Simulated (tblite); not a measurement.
C3H5F: molecular dynamics

- system: C3H5F, SMILES C=CCF
- method: GFN2-xTB Langevin dynamics, gas phase (tblite 0.8.0)

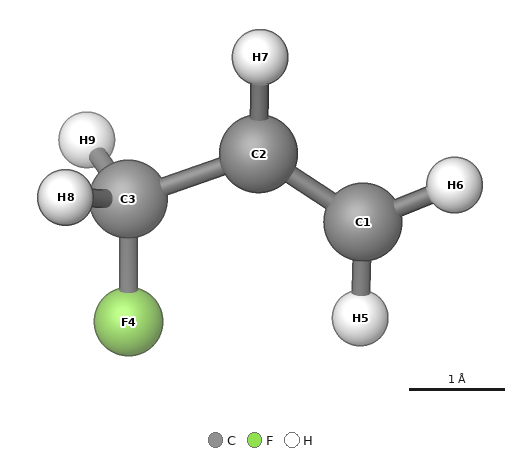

Figure 1. The starting structure (ball-and-stick view, seen at a tilt; atoms are numbered from 1 in the order of the input). Bond lengths as drawn: C–C 1.32 to 1.50 Å, C–F 1.37 Å and C–H 1.08 to 1.10 Å.

Input file
```
{"job": {"dt": 1.5, "steps": 8000, "equilibration": 400, "friction": 0.005, "h_mass": 4.0, "temperature": 400, "xc": "GFN2-xTB", "basis": "xTB", "kind": "md"}, "charge": 0, "multiplicity": 1}
C     -1.359648    -0.034192    -0.219975
C     -0.206970     0.542836     0.058294
C      1.107394    -0.168758     0.120310
F      0.988686    -1.508290    -0.148351
H     -1.422096    -1.089702    -0.424415
H     -2.279147     0.523108    -0.254317
H     -0.132542     1.601523     0.265446
H      1.807663     0.241857    -0.618638
H      1.550907    -0.084407     1.120929
```

The first line tells a small driver script what to run in tblite; the rest is the geometry in Å.

Launch command:
```bash
OMP_NUM_THREADS=1 python <driver script> task.json out
```

Output
```
t/fs     T/K   E - E0/eV
     0.0    403.5    -0.0000
   525.0    678.9     0.4132
  1050.0    355.0     0.5188
  1575.0    490.9     0.6721
  2100.0    402.2     0.5512
  2625.0    202.6     0.5015
  3150.0    196.8     0.4320
  3675.0    463.4     0.4201
  4200.0    214.6     0.3269
  4725.0    318.9     0.4054
  5250.0    364.2     0.2579
  5775.0    452.1     0.3171
  6300.0    401.9     0.4340
  6825.0    221.4     0.3412
  7350.0    352.6     0.4486
  7875.0    430.1     0.3459
  8400.0    480.0     0.2722
  8925.0    334.3     0.2917
  9450.0    334.4     0.4560
  9975.0    359.1     0.3838
 10500.0    312.1     0.2977
 11025.0    575.8     0.5548
 11550.0    515.0     0.2334
 12075.0    369.8     0.2608
 12600.0    333.4     0.2648
```

Trajectory as extended XYZ (Å, eV, eV/Å), 25 frames, from step=0 to step=8400
```
9
Properties=species:S:1:pos:R:3:forces:R:3 step=0 time_fs=0.0 energy=-371.79613 temperature=403.5
C    -1.3596   -0.0342   -0.2200    0.0000   0.0010  -0.0010
C    -0.2070    0.5428    0.0583    0.0000   0.0000   0.0000
C     1.1074   -0.1688    0.1203    0.0000  -0.0010  -0.0010
F     0.9887   -1.5083   -0.1484    0.0020   0.0010   0.0010
H    -1.4221   -1.0897   -0.4244   -0.0010   0.0000  -0.0010
H    -2.2791    0.5231   -0.2543   -0.0020  -0.0010   0.0030
H    -0.1325    1.6015    0.2654    0.0000   0.0010   0.0000
H     1.8077    0.2419   -0.6186    0.0020  -0.0020   0.0010
H     1.5509   -0.0844    1.1209   -0.0020   0.0010  -0.0010
9
Properties=species:S:1:pos:R:3:forces:R:3 step=350 time_fs=525.0 energy=-371.38293 temperature=678.9
C    -0.6527    0.5329    0.7216   -0.5750  -2.4600  -0.2640
C    -0.1967    1.6224    0.1824   -1.1960   1.7330   0.1800
C     0.8808    1.4672   -0.8311   -0.0910   1.1170  -0.0190
F     1.5147    0.2704   -0.8339    0.1040  -0.3020   0.1330
H    -0.2283   -0.3761    0.2509   -0.2740   0.2710   0.8090
H    -1.4579    0.2978    1.4023    0.2160   0.6750   0.0780
H    -0.6243    2.6655    0.4038    1.0180  -1.5440  -0.3910
H     0.5345    1.6445   -1.8406   -0.3270   0.0080  -0.4840
H     1.5812    2.2388   -0.5877    1.1230   0.5020  -0.0410
9
Properties=species:S:1:pos:R:3:forces:R:3 step=700 time_fs=1050.0 energy=-371.27732 temperature=355.0
C    -0.2525    1.0892    2.2972   -1.2620   1.8380   1.3590
C     0.2735    0.7371    1.1905    1.5200  -0.7860  -4.7980
C     0.8774    1.7567    0.1647   -0.3600  -0.2710   0.4260
F     0.3855    3.0659    0.1683   -0.3470  -0.8830   0.2590
H    -0.4757    2.1298    2.5486    0.4940  -0.2710  -0.1760
H    -0.6675    0.4177    2.9620   -0.5620  -1.3080   1.2280
H     0.4032   -0.3247    0.7364   -0.2040   1.7100   1.2830
H     1.8874    1.9059    0.5636    0.3520  -0.2590  -0.7460
H     0.7774    1.4112   -0.9063    0.3700   0.2310   1.1650
9
Properties=species:S:1:pos:R:3:forces:R:3 step=1050 time_fs=1575.0 energy=-371.12403 temperature=490.9
C    -1.2094    0.9217    2.3577   -4.6310   0.5840   1.7860
C     0.0386    0.8449    2.1172    2.8420  -1.7410  -3.0510
C     1.1430    1.7709    2.5106    1.2120  -1.0110   1.3430
F     0.8881    3.0913    2.7104   -0.5480   0.6600  -1.0820
H    -1.5135    1.7602    3.0165   -0.1410  -0.4930  -0.4120
H    -2.1008    0.2258    2.1265    1.9850   1.0360   0.0470
H     0.3813    0.0266    1.3799   -0.1890   1.0650   1.2620
H     1.3887    1.5413    3.5905    0.4670  -0.7330  -0.8350
H     2.0350    1.6040    1.8146   -0.9970   0.6330   0.9420
9
Properties=species:S:1:pos:R:3:forces:R:3 step=1400 time_fs=2100.0 energy=-371.24489 temperature=402.2
C    -0.6650    0.4569    3.5269   -2.2780   0.6530   1.4750
C    -0.4383    0.9706    2.3083   -0.6810  -0.8770   1.0180
C     0.4468    0.2035    1.4011    2.1910  -0.4750  -0.3760
F    -0.0861   -0.9595    0.8677   -0.3950   0.3660   0.0990
H    -0.3830   -0.5417    4.0028    0.1370   1.6640  -1.2350
H    -1.4554    0.9950    4.2371    1.7460  -0.9550  -1.4910
H    -0.9507    1.8664    1.9026    0.5400  -0.6870   0.5890
H     0.8348    0.7888    0.5341   -0.3810  -0.2360   0.4070
H     1.3587   -0.1898    1.9724   -0.8790   0.5460  -0.4860
9
Properties=species:S:1:pos:R:3:forces:R:3 step=1750 time_fs=2625.0 energy=-371.29458 temperature=202.6
C    -2.0353    0.0137    4.0854    0.7210   0.7050  -1.4690
C    -1.7345    0.6046    2.9330   -1.0490   0.7340  -1.0150
C    -0.7730    0.0857    1.9653    2.9180  -0.7780  -1.9010
F    -0.9237    0.5371    0.6065   -0.7000  -0.3390   1.4300
H    -1.4249   -0.7589    4.4725    0.4150  -0.6200   0.1120
H    -2.8305    0.3023    4.6892   -0.9890   0.6410   0.7560
H    -2.2740    1.4019    2.3522   -0.0490  -0.5130   1.4680
H     0.3501    0.3355    2.0367   -1.2990  -0.1690   0.8050
H    -0.8327   -1.0203    1.9185    0.0310   0.3370  -0.1860
9
Properties=species:S:1:pos:R:3:forces:R:3 step=2100 time_fs=3150.0 energy=-371.36417 temperature=196.8
C    -3.2973   -0.9068    1.9910   -0.6620   0.7650   0.4200
C    -2.3724    0.0068    2.2147   -0.0960  -0.1350  -0.9190
C    -1.1494    0.1247    1.3543    1.9390  -0.4070   1.7090
F    -0.5708   -1.1411    1.0969   -0.7310   0.6400  -0.2860
H    -3.2959   -1.4751    1.0813    0.0130  -0.3280   0.1430
H    -4.1461   -0.9517    2.6676    0.1610  -0.3550  -0.3000
H    -2.3473    0.6864    3.0548   -0.3320  -0.1950   0.0380
H    -1.1518    0.6711    0.3844   -0.1750  -0.2700   0.8650
H    -0.4326    0.5037    2.1664   -0.1170   0.2850  -1.6710
9
Properties=species:S:1:pos:R:3:forces:R:3 step=2450 time_fs=3675.0 energy=-371.37604 temperature=463.4
C    -1.8661   -0.5117    3.5746   -1.1550   1.3580   0.6720
C    -2.3072    0.0294    2.4624    0.3140  -0.8600   0.1470
C    -1.6126   -0.1042    1.1769   -0.0810   1.3900  -1.0400
F    -0.2946   -0.2885    1.3998    0.9970  -0.5880  -0.0450
H    -0.9097   -0.9044    3.5345    1.3600  -0.8680   0.8250
H    -2.4703   -0.2436    4.4498    0.8320  -0.8570  -0.0630
H    -3.2675    0.3889    2.5278   -1.9020   1.1860  -0.6490
H    -2.0071   -0.9386    0.5909    0.0960  -0.0430  -0.1680
H    -1.6237    0.8523    0.5745   -0.4620  -0.7190   0.3210
9
Properties=species:S:1:pos:R:3:forces:R:3 step=2800 time_fs=4200.0 energy=-371.46920 temperature=214.6
C    -0.8215   -0.4567    4.7689   -1.0060   1.3040  -1.1290
C    -1.3601    0.2888    3.8050    2.0620  -0.1940  -1.3670
C    -1.0667    0.1726    2.2568    0.8420  -0.3030   2.7100
F    -0.6209   -1.0780    1.9585    0.0320  -0.1910  -0.2330
H    -0.3261   -1.3502    4.5762    0.6430  -1.1830  -0.2750
H    -0.9362   -0.1453    5.7720   -0.1860  -0.0080   0.7500
H    -1.7458    1.2481    4.0245   -0.6850   0.6210   0.2220
H    -1.9631    0.3680    1.7649   -1.6250   0.0930  -1.1220
H    -0.3026    0.8876    1.9040   -0.0770  -0.1390   0.4440
9
Properties=species:S:1:pos:R:3:forces:R:3 step=3150 time_fs=4725.0 energy=-371.39074 temperature=318.9
C    -0.4393   -0.6493    3.6761   -1.4370  -1.0240  -0.4950
C    -0.2696    0.3523    2.8267    1.6980   1.7300   3.5960
C    -0.3953    0.3673    1.3997    0.8190  -1.2970  -1.3100
F    -1.2247   -0.5889    0.9283   -1.0610  -1.1230  -0.2480
H    -0.9891   -1.5578    3.3465    0.6690   0.5830  -0.0390
H    -0.3119   -0.6710    4.7480    0.2810   0.5440  -0.2370
H     0.2263    1.3209    3.2670   -0.8550  -1.5940  -0.9380
H    -0.7867    1.2531    0.9905   -0.1950   1.5830  -0.4150
H     0.5680    0.0684    0.9329    0.0790   0.5980   0.0860
9
Properties=species:S:1:pos:R:3:forces:R:3 step=3500 time_fs=5250.0 energy=-371.53823 temperature=364.2
C     0.3385    1.6237    1.6263    1.0300  -0.7120  -0.8910
C    -0.5853    0.8755    1.0276    1.3100  -0.0280  -0.3580
C    -0.2499   -0.5420    0.4963   -1.0350   0.9670   2.6830
F     0.7387   -1.0731    1.3077   -0.0990  -0.0490  -0.3820
H     1.3873    1.2571    1.7475   -1.1480   0.2580   0.0400
H     0.2099    2.6713    1.7943   -0.2740   0.1110   0.4960
H    -1.5573    1.3057    0.8579   -0.1840  -0.3810  -0.1770
H    -1.1483   -1.1478    0.6819    0.1990  -0.2210  -0.4150
H     0.1089   -0.5599   -0.4988    0.2010   0.0550  -0.9960
9
Properties=species:S:1:pos:R:3:forces:R:3 step=3850 time_fs=5775.0 energy=-371.47907 temperature=452.1
C     0.8413    0.7659    2.7258    0.7260   1.1050   1.6690
C    -0.3583    0.2574    2.6210   -0.6090  -1.7390  -0.8570
C    -0.5274   -1.0664    1.8554    0.2780   0.7700   0.0100
F     0.7099   -1.7145    1.6950   -1.3360   0.1600   0.4310
H     1.7779    0.3207    2.4507   -0.2620  -0.4100  -0.6230
H     1.0491    1.6100    3.3842   -0.3970   0.1400  -0.3430
H    -1.3147    0.6103    3.0273    0.7690   0.2060  -0.2130
H    -1.3243   -1.6534    2.3254    0.7110  -0.5640   0.3730
H    -0.9035   -0.9141    0.8469    0.1180   0.3320  -0.4460
9
Properties=species:S:1:pos:R:3:forces:R:3 step=4200 time_fs=6300.0 energy=-371.36215 temperature=401.9
C     0.8198   -0.8325    5.4324    0.8880   1.3480  -1.9210
C     1.4407   -1.7810    4.7348    0.0590  -1.5330   2.7790
C     1.7725   -1.7563    3.3198   -2.4800   0.0820  -1.3320
F     0.8537   -2.6346    2.6546    0.5560   0.4090   0.2250
H     0.6320    0.0384    4.7760   -0.1980  -0.0690   0.7360
H     0.7238   -0.6137    6.4818   -0.2500  -0.8390  -0.1570
H     1.6475   -2.7672    5.2270    0.0460   0.8820  -0.3620
H     1.5708   -0.7854    2.8661   -0.0300   0.2670  -0.0500
H     2.7112   -2.1005    2.9987    1.4100  -0.5480   0.0810
9
Properties=species:S:1:pos:R:3:forces:R:3 step=4550 time_fs=6825.0 energy=-371.45488 temperature=221.4
C     0.0015   -2.0453    6.6399    0.2870  -0.4270   0.3650
C     0.4084   -2.6662    5.5661    1.4280   1.3890  -2.7840
C     0.5841   -1.9107    4.1940    0.3450   0.0800   1.7750
F     0.7899   -2.6998    3.0979   -0.1800  -0.0260   0.4280
H    -0.3284   -1.0336    6.6701   -0.2460   0.2530  -0.0120
H     0.1014   -2.6046    7.5411   -0.3830   0.0710   0.6520
H     0.8880   -3.6058    5.5305   -0.0090  -0.9560   0.2810
H    -0.3343   -1.3652    4.1251   -0.6630   0.4660  -0.8100
H     1.4318   -1.1615    4.2268   -0.5780  -0.8490   0.1060
9
Properties=species:S:1:pos:R:3:forces:R:3 step=4900 time_fs=7350.0 energy=-371.34756 temperature=352.6
C    -1.1619   -1.0908    4.7241    0.1980  -0.0760  -0.6570
C    -0.6874   -2.3011    4.6453    0.5040  -2.1630  -0.1300
C     0.4616   -2.6278    3.7539    1.8900   1.9150   0.5400
F     1.1153   -3.8112    3.7171   -0.9120  -1.4500   0.1560
H    -0.8489   -0.3098    4.0872    0.6510   0.5860  -0.4470
H    -1.9644   -0.8349    5.3149   -1.4590   0.2610   1.2560
H    -1.0489   -3.1782    5.1737   -0.1690   0.3920   0.3040
H     0.2828   -2.3009    2.7547   -0.3900  -0.0820  -1.0970
H     1.3264   -2.0124    4.0882   -0.3140   0.6170   0.0760
9
Properties=species:S:1:pos:R:3:forces:R:3 step=5250 time_fs=7875.0 energy=-371.45018 temperature=430.1
C    -1.8199   -0.7598    5.1339    0.1310  -1.0360   0.4330
C    -1.4979   -2.0482    5.2021    0.3370  -0.0860  -1.3140
C    -0.5099   -2.6986    4.2101   -0.3910   1.5520  -0.5570
F     0.6118   -1.8910    4.2616    0.7500  -0.2330   0.3230
H    -1.4187   -0.1520    4.3545    0.0990   0.4450   0.0010
H    -2.4423   -0.3534    5.9193    0.0210   0.2000  -0.4120
H    -1.9798   -2.6766    5.8979   -0.1070  -0.6300   0.7410
H    -0.1684   -3.7478    4.3674   -0.5610   0.7890   0.0190
H    -0.8185   -2.4466    3.1506   -0.2780  -1.0000   0.7660
9
Properties=species:S:1:pos:R:3:forces:R:3 step=5600 time_fs=8400.0 energy=-371.52390 temperature=480.0
C    -0.2406   -0.1882    3.7103   -0.5360  -1.3940  -2.7160
C    -0.4122   -1.4545    4.0399   -0.3160  -0.4410   0.0250
C    -0.6331   -2.6152    3.0876   -0.4280   0.6330  -0.3600
F     0.5825   -3.1177    2.7516    0.8560  -0.4780  -0.2030
H    -0.2702    0.1675    2.6590   -0.0660  -0.6040   0.6100
H    -0.1233    0.5968    4.3448    0.4490   1.5370   1.9200
H    -0.3496   -1.7828    5.0572    0.0320   0.1310   0.4990
H    -1.1993   -3.5008    3.4930    0.1840   1.0710  -0.2150
H    -1.0398   -2.2096    2.1327   -0.1750  -0.4530   0.4410
9
Properties=species:S:1:pos:R:3:forces:R:3 step=5950 time_fs=8925.0 energy=-371.50438 temperature=334.3
C    -0.2654   -0.0329    4.0773   -0.0150  -0.7560  -0.2750
C     0.2485   -1.2213    3.7280    0.2450   1.0020   0.4630
C    -0.4287   -2.4276    3.1771   -0.0050  -0.0730  -1.8820
F     0.4949   -3.4660    3.2262   -0.7740  -0.1300   0.6270
H    -1.3220    0.2430    3.9985    0.4750  -0.4020  -0.1170
H     0.3539    0.7647    4.4700    0.0050  -0.3110  -0.0850
H     1.3288   -1.4273    3.8794   -0.7660   0.3640  -0.1400
H    -1.4295   -2.6410    3.5716    0.5020  -0.4450   0.7230
H    -0.6460   -2.4277    2.0597    0.3340   0.7510   0.6860
9
Properties=species:S:1:pos:R:3:forces:R:3 step=6300 time_fs=9450.0 energy=-371.34011 temperature=334.4
C    -0.8354   -1.0799    3.9041    1.8050  -1.1310   0.9110
C    -0.0145   -1.9314    4.5952   -2.9860   2.1050  -2.2860
C     0.2903   -3.2511    4.0784   -0.5580  -1.6940  -1.4270
F    -0.6780   -4.2243    4.3985    0.0140   0.2260   0.7600
H    -1.1157   -1.3066    2.9109   -0.1300  -0.5360  -0.8500
H    -1.1399   -0.0755    4.1221    0.1480  -0.0150   0.8650
H     0.1735   -1.7711    5.5877    0.7150   0.6090   2.1440
H     0.1386   -3.2958    2.9812    0.9290   0.3240   0.1310
H     1.2268   -3.6728    4.4531    0.0640   0.1110  -0.2490
9
Properties=species:S:1:pos:R:3:forces:R:3 step=6650 time_fs=9975.0 energy=-371.41232 temperature=359.1
C     0.2128   -1.3412    3.8746   -0.5090   0.1020   0.1990
C    -0.4489   -1.8225    4.8962   -0.5220  -2.7920  -0.6370
C    -1.1161   -3.2580    4.9064   -0.0880   1.8760  -0.2580
F    -1.7391   -3.3744    3.7034   -0.4600  -0.2090  -0.9990
H     0.3259   -1.8415    2.9707    0.1690  -1.0900  -1.1810
H     0.5263   -0.3408    3.8053    0.4500   0.9820   0.3920
H    -0.5923   -1.2734    5.7503   -0.3170   1.0650   1.8170
H    -0.4294   -4.0932    4.9089    0.4160  -0.0790   0.5320
H    -1.9658   -3.3516    5.6178    0.8610   0.1450   0.1340
9
Properties=species:S:1:pos:R:3:forces:R:3 step=7000 time_fs=10500.0 energy=-371.49838 temperature=312.1
C    -0.5025   -3.2989    4.6547    1.0450  -0.6770  -0.1910
C    -1.4878   -2.4908    4.9611   -0.7480  -1.0220   0.8340
C    -2.7205   -3.0367    5.7135    3.1940  -0.7900   1.0220
F    -2.8938   -4.3983    5.5315    0.0670   0.6440   0.1760
H    -0.5724   -4.3519    4.9787    0.2080   0.7160  -0.3760
H     0.4151   -3.0041    4.1159   -0.7940  -0.1750   0.3870
H    -1.5606   -1.4533    4.7266    0.1320   0.3740  -0.1230
H    -2.6234   -2.8314    6.8129   -0.1060  -0.3060  -0.7120
H    -3.4870   -2.5226    5.3022   -2.9980   1.2360  -1.0170
9
Properties=species:S:1:pos:R:3:forces:R:3 step=7350 time_fs=11025.0 energy=-371.24128 temperature=575.8
C    -0.3990   -2.5441    5.6676   -0.5930  -1.0810  -0.6260
C    -1.4999   -2.4318    4.9343   -1.1920  -0.5690   0.9780
C    -2.8202   -3.0797    5.4047   -0.1740   0.7430  -0.1560
F    -2.7027   -4.4290    5.8040    0.0420   0.8980  -1.2050
H    -0.3097   -3.1629    6.5605   -0.0980   0.3490  -0.4130
H     0.4446   -2.3194    5.0837    1.4000   0.7190   0.3650
H    -1.4969   -1.7591    4.0720   -0.2870  -0.6720   0.1870
H    -3.1286   -2.6516    6.3564   -0.1030   0.5910   0.1640
H    -3.6611   -2.8712    4.6613    1.0060  -0.9780   0.7050
9
Properties=species:S:1:pos:R:3:forces:R:3 step=7700 time_fs=11550.0 energy=-371.56270 temperature=515.0
C    -0.8892   -3.5596    8.0600   -1.3850  -1.1810  -0.6200
C    -1.7773   -3.9266    7.1143    1.1560  -0.0380   3.5200
C    -3.0199   -4.6890    7.4528    0.0280   0.0500  -0.8430
F    -3.6546   -4.9343    6.2364   -0.3110   0.0650   0.6460
H    -1.0957   -3.8432    9.0909    0.2660   0.4120  -0.2470
H     0.0601   -3.1625    7.7909    0.2110   0.3760   0.1110
H    -1.5374   -3.7710    6.1331    0.1330   0.3510  -2.2450
H    -2.7738   -5.6990    7.8488   -0.2590   0.5900   0.0950
H    -3.6838   -4.0853    8.1129    0.1610  -0.6240  -0.4170
9
Properties=species:S:1:pos:R:3:forces:R:3 step=8050 time_fs=12075.0 energy=-371.53536 temperature=369.8
C    -0.8312   -4.2324    9.0035    0.6030  -0.3420  -2.2650
C    -1.0446   -5.1001    8.0093    1.5150   1.1960   0.0460
C    -1.7038   -6.4080    8.1747   -0.2060  -0.8520  -0.9550
F    -2.3213   -6.8304    6.9900   -0.3280   0.5360   0.3240
H    -1.1097   -4.4345    9.9723   -0.7160  -0.0830   1.7750
H    -0.2479   -3.3504    8.7796   -0.1890  -0.0220   0.3050
H    -0.5045   -4.8223    7.0762   -0.9910  -0.7130   0.3560
H    -1.0307   -7.2652    8.3008    0.4870   0.3060   0.5480
H    -2.4393   -6.3910    8.9812   -0.1750  -0.0270  -0.1330
9
Properties=species:S:1:pos:R:3:forces:R:3 step=8400 time_fs=12600.0 energy=-371.53133 temperature=333.4
C     1.0179   -5.0357    8.9561    1.2040  -0.3660   0.6370
C     0.1259   -5.5630    8.1630   -0.3930   0.3430  -1.7490
C    -0.5880   -6.8154    8.3922   -1.4610  -1.2250   1.0820
F    -1.9788   -6.6085    8.1263    1.2250  -0.3730  -0.1690
H     1.3305   -5.6507    9.8012   -0.1600   0.4920   0.0900
H     1.6324   -4.1635    8.7696   -0.4500  -0.1090  -0.0920
H    -0.1958   -5.1805    7.1895    0.2970   0.5530   0.3780
H    -0.2239   -7.6685    7.7312   -0.5800   0.8900   0.7510
H    -0.6121   -7.0757    9.4888    0.3170  -0.2050  -0.9290
```

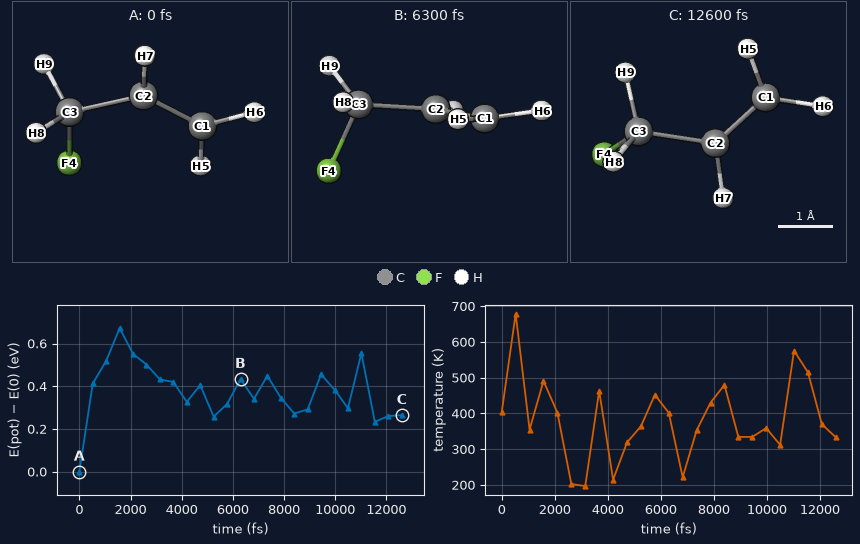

Figure 2. Frames of the molecular dynamics (ball-and-stick, seen at a tilt) above the curves, on which the letters mark them. The trajectory kept here has 25 frames over 12600 fs. The temperature starts at 404 K, ranges from 197 to 679 K and averages 386 K over the second half. The potential energy ends 0.265 eV above its first value. After an unweighted best fit of the last frame on the first, the root-mean-square displacement is 1.10 Å.

Results in brief

```tsv
quantity	value
outcome	finished
mean temperature over the second half	386 K
trajectory	25 frames kept, 12600 fs
hardware	1 CPU thread, shared host
wall time	14 s
peak memory	0.41 GiB
```

Hardware used: one thread of Intel Xeon 6985P-C. The machine was shared with other jobs.
